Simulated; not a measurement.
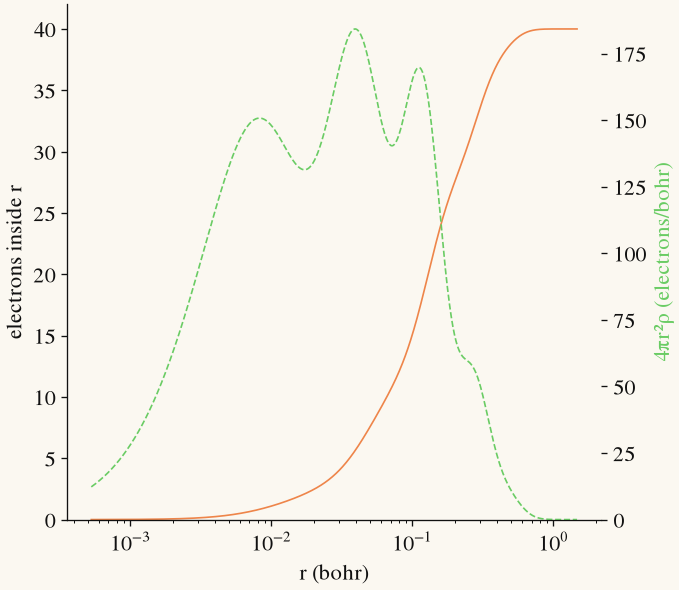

System: the Am⁵⁵⁺ ion, configuration [Kr] 4d2 5s2 (open shells shared over both j by 2j + 1). The calculation used the in-house radial solver at this level: Dirac Kohn-Sham, PBE, spin-unpolarised, spherical densities, point nucleus.

The plot shows the number of electrons inside radius r (solid) and the radial density 4πr²ρ (dashed).

Q: Describe it and give its main numbers.

Answer: The count levels off at 40 electrons. Half of them lie within 0.129 bohr, 90 % within 0.360 bohr and 99 % within 0.610 bohr. The radial density has minima at 0.0172 and 0.0720 bohr, where the count stands at 2.1 and 10.9; these part the shells that the density resolves.

The run behind this needed 0.17 s of wall time on one thread (processor not recorded).
